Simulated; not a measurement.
# C$_{2}$H$_{6}$O$_{2}$Si: geometry relaxation

C$_{2}$H$_{6}$O$_{2}$Si, computed with RKS PBE0-D4/def2-SVP.

Figures and captions count atoms from 1; the log counts them from 0 in places.

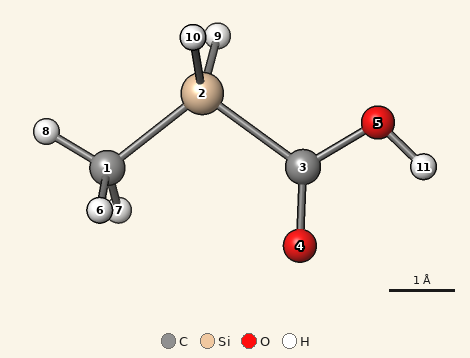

Figure 1. The structure as given in the input (ball-and-stick view, seen at a tilt; atoms are numbered from 1 in the order of the input).

### Results in brief

```csv
quantity,value
outcome,converged
total energy,−14126.7030 eV
mean-field energy,−14126.5278 eV
largest force (length of the vector) at the end,0.002 eV/Å
hardware,"1 thread of Arm Neoverse V2, 112 GiB of memory available, shared host"
wall time,38 s
peak memory,0.22 GiB
```

### Input file
```yaml
crystal:
  periodic: [false, false, false]
  atoms:
    - { symbol: C, position_ang: [-1.120296, 1.288072, 0.383953] }
    - { symbol: Si, position_ang: [0.529026, 0.393572, 0.493582] }
    - { symbol: C, position_ang: [0.374111, -1.184518, -0.627904] }
    - { symbol: O, position_ang: [-0.637026, -1.475427, -1.242798] }
    - { symbol: O, position_ang: [1.499681, -1.943569, -0.666142] }
    - { symbol: H, position_ang: [-1.934484, 0.627138, 0.741266] }
    - { symbol: H, position_ang: [-1.338723, 1.550482, -0.670047] }
    - { symbol: H, position_ang: [-1.12307, 2.215752, 0.990035] }
    - { symbol: H, position_ang: [1.673305, 1.22848, -0.015871] }
    - { symbol: H, position_ang: [0.851758, -0.052219, 1.894526] }
    - { symbol: H, position_ang: [1.291018, -2.704562, -1.26] }
basis:
  gaussian: { orbitals: def2-SVP }
hamiltonian:
  xc: pbe0
  dispersion: d4
output:
  forces: true
relax:
  f_tol: 0.003
  max_steps: 120
```

Launch command:
```bash
dft run input.yaml --threads 1 --pin off --max-ram 2560MiB --backend cpu --events-out ev --progress --plain --runs-dir out
```

### Log
```
The last accepted step is kept in [file] (removed where the run ends without a failure and the disk answers)
Engine: dft, aarch64-unknown-linux-gnu
Functional definition: PBE0
  parameter a = 0.25
  parameter kappa = 0.804
  parameter beta = 0.06672455060314922
  exchange = (1 - a)*pbe_x(kappa = kappa, mu = beta*pi^2/3) + a*exact_x
  correlation = pbe_c(beta = beta)
1114 factors; integrals over basis functions are off by at most 3.4e-4 eV
mean field evaluation 1: about -14119.4545 eV, gradient 5.9e1 eV
mean field evaluation 2: about -14111.6695 eV, gradient 8.6e1 eV
mean field evaluation 4: about -14126.4443 eV, gradient 4.3e0 eV
mean field evaluation 8: about -14126.4986 eV, gradient 3.9e-1 eV
mean field evaluation 16: about -14126.4989 eV, gradient 5.8e-5 eV
mean field -14126.49893156 eV, -519.1392604501 hartree, gradient 5.8e-5 eV, S^2 0.000000; 0 other end points of the search recorded, 0 dependent functions left out
the calculation of the forces begins
reference -14126.49895741 eV, -519.1392614000 hartree; 24, 24 occupied and 80, 80 virtual orbitals, 1114 factors
relax step   1: F+E_penalty+E_count = -14126.67338781 eV  Δ(F+E_penalty+E_count) = +0.000e0 eV  max|allowed force component| = 1.149e0 eV/Å  Δτ_max = 0.0000 Å  (27 SCF iters, accepted)
these checks for a lower state are left out or cut short: starts, cluster_reference, orbital_swaps, neighbouring_geometries, increment
1114 factors; integrals over basis functions are off by at most 3.3e-4 eV
mean field -14126.52572468 eV, -519.1402450788 hartree, gradient 8.6e-5 eV, S^2 0.000000; 0 other end points of the search recorded, 0 dependent functions left out
the calculation of the forces begins
reference -14126.52575048 eV, -519.1402460271 hartree; 24, 24 occupied and 80, 80 virtual orbitals, 1114 factors
relax step   2: F+E_penalty+E_count = -14126.70071373 eV  Δ(F+E_penalty+E_count) = -2.733e-2 eV  max|allowed force component| = 3.134e-1 eV/Å  Δτ_max = 0.0187 Å  (28 SCF iters, accepted)
these checks for a lower state are left out or cut short: starts, cluster_reference, orbital_swaps, neighbouring_geometries, increment
1114 factors; integrals over basis functions are off by at most 3.2e-4 eV
mean field -14126.52757989 eV, -519.1403132568 hartree, gradient 8.5e-5 eV, S^2 0.000000; 0 other end points of the search recorded, 0 dependent functions left out
the calculation of the forces begins
reference -14126.52760566 eV, -519.1403142035 hartree; 24, 24 occupied and 80, 80 virtual orbitals, 1114 factors
relax step   3: F+E_penalty+E_count = -14126.70276201 eV  Δ(F+E_penalty+E_count) = -2.048e-3 eV  max|allowed force component| = 7.281e-2 eV/Å  Δτ_max = 0.0073 Å  (29 SCF iters, accepted)
these checks for a lower state are left out or cut short: starts, cluster_reference, orbital_swaps, neighbouring_geometries, increment
1114 factors; integrals over basis functions are off by at most 3.2e-4 eV
mean field evaluation 32: about -14126.5276 eV, gradient 1.6e-5 eV
mean field -14126.52763066 eV, -519.1403151225 hartree, gradient 1.6e-5 eV, S^2 0.000000; 0 other end points of the search recorded, 0 dependent functions left out
the calculation of the forces begins
reference -14126.52765643 eV, -519.1403160693 hartree; 24, 24 occupied and 80, 80 virtual orbitals, 1114 factors
relax step   4: F+E_penalty+E_count = -14126.70282738 eV  Δ(F+E_penalty+E_count) = -6.537e-5 eV  max|allowed force component| = 3.522e-2 eV/Å  Δτ_max = 0.0047 Å  (25 SCF iters, accepted)
these checks for a lower state are left out or cut short: starts, cluster_reference, orbital_swaps, neighbouring_geometries, increment
1114 factors; integrals over basis functions are off by at most 3.2e-4 eV
mean field -14126.52772498 eV, -519.1403185885 hartree, gradient 1.6e-5 eV, S^2 0.000000; 0 other end points of the search recorded, 0 dependent functions left out
the calculation of the forces begins
reference -14126.52775074 eV, -519.1403195354 hartree; 24, 24 occupied and 80, 80 virtual orbitals, 1114 factors
relax step   5: F+E_penalty+E_count = -14126.70291832 eV  Δ(F+E_penalty+E_count) = -9.094e-5 eV  max|allowed force component| = 8.906e-3 eV/Å  Δτ_max = 0.0024 Å  (24 SCF iters, accepted)
these checks for a lower state are left out or cut short: starts, cluster_reference, orbital_swaps, neighbouring_geometries, increment
1114 factors; integrals over basis functions are off by at most 3.2e-4 eV
mean field -14126.52774595 eV, -519.1403193594 hartree, gradient 3.5e-5 eV, S^2 0.000000; 0 other end points of the search recorded, 0 dependent functions left out
the calculation of the forces begins
reference -14126.52777172 eV, -519.1403203062 hartree; 24, 24 occupied and 80, 80 virtual orbitals, 1114 factors
relax step   6: F+E_penalty+E_count = -14126.70293328 eV  Δ(F+E_penalty+E_count) = -1.496e-5 eV  max|allowed force component| = 7.424e-3 eV/Å  Δτ_max = 0.0014 Å  (21 SCF iters, accepted)
these checks for a lower state are left out or cut short: starts, cluster_reference, orbital_swaps, neighbouring_geometries, increment
1114 factors; integrals over basis functions are off by at most 3.2e-4 eV
mean field -14126.52775342 eV, -519.1403196337 hartree, gradient 3.3e-5 eV, S^2 0.000000; 0 other end points of the search recorded, 0 dependent functions left out
the calculation of the forces begins
reference -14126.52777918 eV, -519.1403205805 hartree; 24, 24 occupied and 80, 80 virtual orbitals, 1114 factors
relax step   7: F+E_penalty+E_count = -14126.70293893 eV  Δ(F+E_penalty+E_count) = -5.651e-6 eV  max|allowed force component| = 5.895e-3 eV/Å  Δτ_max = 0.0012 Å  (20 SCF iters, accepted)
these checks for a lower state are left out or cut short: starts, cluster_reference, orbital_swaps, neighbouring_geometries, increment
1114 factors; integrals over basis functions are off by at most 3.2e-4 eV
mean field -14126.52775236 eV, -519.1403195948 hartree, gradient 2.8e-5 eV, S^2 0.000000; 0 other end points of the search recorded, 0 dependent functions left out
the calculation of the forces begins
reference -14126.52777812 eV, -519.1403205415 hartree; 24, 24 occupied and 80, 80 virtual orbitals, 1114 factors
relax step   8: F+E_penalty+E_count = -14126.70294037 eV  Δ(F+E_penalty+E_count) = -1.438e-6 eV  max|allowed force component| = 1.129e-3 eV/Å  Δτ_max = 0.0014 Å  (20 SCF iters, accepted)
1114 factors; integrals over basis functions are off by at most 3.2e-4 eV
mean field evaluation 64: about -14126.5278 eV, gradient 7.9e-4 eV
```

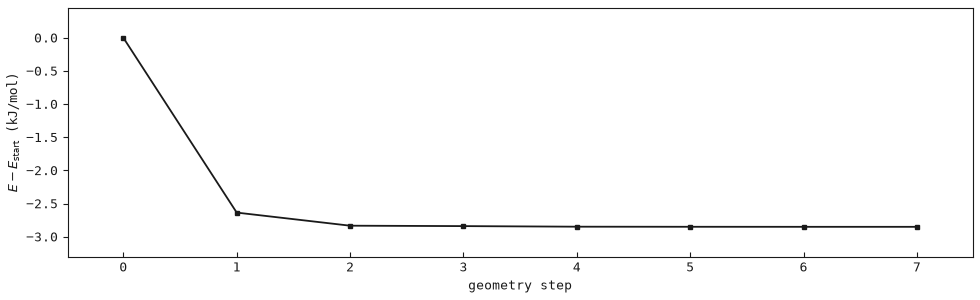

Figure 2. Progress of the relaxation, step by step (the first geometry is step 0 here and step 1 in the log).

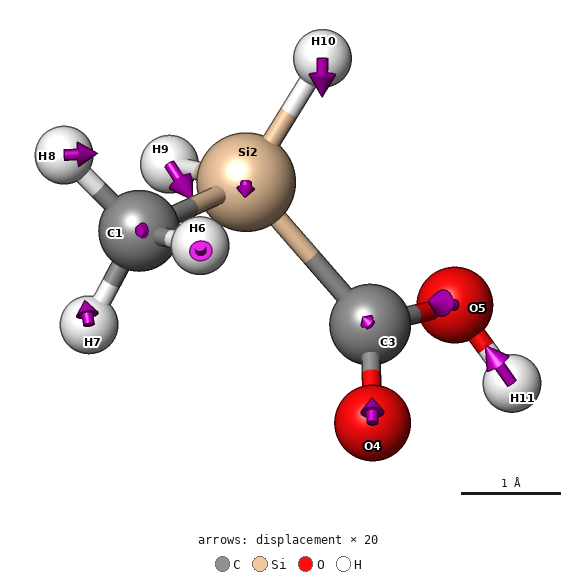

Figure 3. The starting structure with the displacements as pink arrows, magnified 20 times (ball-and-stick view, seen at a tilt). The two geometries are laid on each other by the best rigid fit. The largest move after the best rigid fit is that of H11, 0.025 Å. Largest moves by element: H 0.025 Å, O 0.022 Å, Si 0.009 Å, C 0.007 Å. Distances before and after: C3–O5 1.358 → 1.341 Å, O5–H11 0.988 → 0.974 Å, C3–O4 1.219 → 1.205 Å, C1–Si2 1.879 → 1.868 Å. After 7 geometry steps the energy has fallen by 2.85 kJ/mol. Largest force component: 1.1 eV/Å at the start, 0.0011 eV/Å at the end. (Atoms are counted from 1 in the order of the input.)

```
mean field -14126.52775236 eV, -519.1403195948 hartree, gradient 2.8e-5 eV, S^2 0.000000; 1 other end points of the search recorded, 0 dependent functions left out
the calculation of the forces begins
reference -14126.52777812 eV, -519.1403205415 hartree; 24, 24 occupied and 80, 80 virtual orbitals, 1114 factors
Total energy: -14126.70296613 eV, -519.1467585821 hartree
Atom 0 at    -1.114974     1.283808     0.383291 Å, force     0.000223     0.000087    -0.000277 eV/Å
Atom 1 at     0.522586     0.392029     0.487546 Å, force    -0.000312     0.000438     0.000491 eV/Å
Atom 2 at     0.372025    -1.179598    -0.623749 Å, force     0.000187    -0.001129    -0.000981 eV/Å
Atom 3 at    -0.625188    -1.471663    -1.233922 Å, force    -0.000176    -0.000103    -0.000009 eV/Å
Atom 4 at     1.483071    -1.929883    -0.660575 Å, force    -0.000127     0.000553     0.000681 eV/Å
Atom 5 at    -1.924822     0.624787     0.730404 Å, force    -0.000017    -0.000457     0.000196 eV/Å
Atom 6 at    -1.329483     1.555958    -0.661027 Å, force     0.000210     0.000280    -0.000079 eV/Å
Atom 7 at    -1.118895     2.199010     0.993967 Å, force     0.000084     0.000113     0.000138 eV/Å
Atom 8 at     1.660594     1.211981    -0.026688 Å, force    -0.000038     0.000146    -0.000144 eV/Å
Atom 9 at     0.847852    -0.056967     1.874829 Å, force     0.000115     0.000040     0.000179 eV/Å
Atom 10 at     1.292535    -2.686260    -1.243476 Å, force    -0.000148     0.000033    -0.000195 eV/Å
Dipole moment:     0.107592     0.071690     0.091341 e Å
```

### Trajectory as extended XYZ (Å, eV, eV/Å), 8 frames, from step=1 to step=8
```
11
Properties=species:S:1:pos:R:3:forces:R:3 step=1 energy=-14126.67339
C    -1.1203    1.2881    0.3840   -0.0426   0.0149  -0.0081
Si    0.5290    0.3936    0.4936   -0.0435   0.0313  -0.0011
C     0.3741   -1.1845   -0.6279   -0.4011  -0.4314  -0.4499
O    -0.6370   -1.4754   -1.2428    1.1490   0.2399   0.6363
O     1.4997   -1.9436   -0.6661   -0.8781  -0.1084  -0.4368
H    -1.9345    0.6271    0.7413    0.1886   0.1493  -0.0781
H    -1.3387    1.5505   -0.6700    0.0541  -0.0559   0.2412
H    -1.1231    2.2158    0.9900    0.0019  -0.2201  -0.1433
H     1.6733    1.2285   -0.0159   -0.1537  -0.1352   0.0514
H     0.8518   -0.0522    1.8945   -0.0427   0.0362  -0.1997
H     1.2910   -2.7046   -1.2600    0.1680   0.4794   0.3883
11
Properties=species:S:1:pos:R:3:forces:R:3 step=2 energy=-14126.70071
C    -1.1180    1.2856    0.3832    0.0270  -0.0104   0.0045
Si    0.5247    0.3934    0.4913   -0.0413  -0.0113  -0.0225
C     0.3744   -1.1799   -0.6233    0.1141  -0.0894  -0.0209
O    -0.6238   -1.4707   -1.2342    0.1219   0.0110   0.0609
O     1.4907   -1.9343   -0.6626   -0.3134  -0.0028  -0.1290
H    -1.9282    0.6279    0.7380    0.0490   0.0379  -0.0196
H    -1.3347    1.5495   -0.6648    0.0150  -0.0137   0.0621
H    -1.1198    2.2071    0.9879   -0.0036  -0.0551  -0.0372
H     1.6648    1.2138   -0.0238   -0.0333  -0.0200   0.0200
H     0.8473   -0.0606    1.8798   -0.0071   0.0215  -0.0362
H     1.2880   -2.6885   -1.2509    0.0718   0.1323   0.1181
11
Properties=species:S:1:pos:R:3:forces:R:3 step=3 energy=-14126.70276
C    -1.1150    1.2832    0.3831    0.0175  -0.0088   0.0017
Si    0.5233    0.3917    0.4889   -0.0180   0.0129  -0.0087
C     0.3731   -1.1782   -0.6252    0.0728  -0.0195   0.0460
O    -0.6237   -1.4719   -1.2341   -0.0345   0.0007  -0.0245
O     1.4847   -1.9302   -0.6619   -0.0573   0.0387  -0.0065
H    -1.9237    0.6257    0.7349   -0.0064  -0.0023   0.0004
H    -1.3304    1.5496   -0.6624   -0.0037   0.0027  -0.0049
H    -1.1179    2.2014    0.9890   -0.0005   0.0038   0.0029
H     1.6609    1.2130   -0.0227    0.0067   0.0025  -0.0042
H     0.8466   -0.0569    1.8763    0.0021  -0.0076   0.0040
H     1.2875   -2.6842   -1.2453    0.0215  -0.0233  -0.0062
11
Properties=species:S:1:pos:R:3:forces:R:3 step=4 energy=-14126.70283
C    -1.1148    1.2835    0.3830    0.0053  -0.0021   0.0003
Si    0.5226    0.3918    0.4886   -0.0093  -0.0075   0.0106
C     0.3717   -1.1806   -0.6213    0.0352   0.0200  -0.0252
O    -0.6236   -1.4714   -1.2349   -0.0227  -0.0054   0.0059
O     1.4838   -1.9295   -0.6610   -0.0191   0.0051   0.0125
H    -1.9241    0.6265    0.7348   -0.0046  -0.0031   0.0011
H    -1.3307    1.5504   -0.6622   -0.0019   0.0020  -0.0050
H    -1.1174    2.2016    0.9891   -0.0005   0.0050   0.0035
H     1.6608    1.2118   -0.0244    0.0028  -0.0013  -0.0045
H     0.8465   -0.0581    1.8756    0.0022   0.0028   0.0068
H     1.2904   -2.6828   -1.2467    0.0126  -0.0156  -0.0060
11
Properties=species:S:1:pos:R:3:forces:R:3 step=5 energy=-14126.70292
C    -1.1149    1.2836    0.3832    0.0003   0.0003   0.0003
Si    0.5225    0.3920    0.4883   -0.0003  -0.0030   0.0009
C     0.3725   -1.1794   -0.6233    0.0015  -0.0009  -0.0050
O    -0.6242   -1.4718   -1.2342   -0.0035   0.0045   0.0031
O     1.4836   -1.9295   -0.6609   -0.0063   0.0014  -0.0003
H    -1.9244    0.6259    0.7333   -0.0015  -0.0015   0.0003
H    -1.3304    1.5523   -0.6618   -0.0004   0.0010  -0.0019
H    -1.1180    2.2007    0.9908   -0.0003   0.0022   0.0016
H     1.6609    1.2116   -0.0252    0.0008   0.0012  -0.0003
H     0.8469   -0.0580    1.8754    0.0007   0.0012   0.0016
H     1.2908   -2.6843   -1.2450    0.0089  -0.0065  -0.0002
11
Properties=species:S:1:pos:R:3:forces:R:3 step=6 energy=-14126.70293
C    -1.1149    1.2838    0.3832   -0.0022   0.0008   0.0000
Si    0.5224    0.3919    0.4880    0.0031  -0.0009  -0.0001
C     0.3725   -1.1794   -0.6237   -0.0074  -0.0032  -0.0020
O    -0.6247   -1.4719   -1.2340    0.0020   0.0046   0.0025
O     1.4834   -1.9296   -0.6610   -0.0001  -0.0017  -0.0023
H    -1.9246    0.6256    0.7324    0.0000  -0.0001  -0.0003
H    -1.3302    1.5537   -0.6615    0.0002   0.0003   0.0001
H    -1.1182    2.2003    0.9919    0.0002  -0.0001   0.0002
H     1.6608    1.2117   -0.0256   -0.0004   0.0005   0.0002
H     0.8471   -0.0576    1.8753   -0.0001   0.0004  -0.0003
H     1.2917   -2.6853   -1.2445    0.0046  -0.0007   0.0019
11
Properties=species:S:1:pos:R:3:forces:R:3 step=7 energy=-14126.70294
C    -1.1150    1.2838    0.3833   -0.0018   0.0005   0.0001
Si    0.5224    0.3919    0.4878    0.0026   0.0001  -0.0002
C     0.3723   -1.1796   -0.6239   -0.0059  -0.0010  -0.0004
O    -0.6251   -1.4718   -1.2339    0.0021   0.0014   0.0008
O     1.4832   -1.9298   -0.6609    0.0020  -0.0019  -0.0011
H    -1.9248    0.6254    0.7316    0.0005   0.0003  -0.0004
H    -1.3299    1.5548   -0.6613    0.0004   0.0000   0.0006
H    -1.1184    2.1998    0.9929    0.0000  -0.0007  -0.0002
H     1.6606    1.2119   -0.0261   -0.0005  -0.0002   0.0002
H     0.8474   -0.0572    1.8752   -0.0002   0.0001  -0.0006
H     1.2925   -2.6860   -1.2441    0.0008   0.0012   0.0013
11
Properties=species:S:1:pos:R:3:forces:R:3 step=8 energy=-14126.70294
C    -1.1150    1.2838    0.3833    0.0002   0.0001  -0.0003
Si    0.5226    0.3920    0.4875   -0.0003   0.0004   0.0005
C     0.3720   -1.1796   -0.6237    0.0002  -0.0011  -0.0010
O    -0.6252   -1.4717   -1.2339   -0.0002  -0.0001   0.0000
O     1.4831   -1.9299   -0.6606   -0.0001   0.0006   0.0007
H    -1.9248    0.6248    0.7304    0.0000  -0.0005   0.0002
H    -1.3295    1.5560   -0.6610    0.0002   0.0003  -0.0001
H    -1.1189    2.1990    0.9940    0.0001   0.0001   0.0001
H     1.6606    1.2120   -0.0267    0.0000   0.0001  -0.0001
H     0.8479   -0.0570    1.8748    0.0001   0.0000   0.0002
H     1.2925   -2.6863   -1.2435   -0.0001   0.0000  -0.0002
```
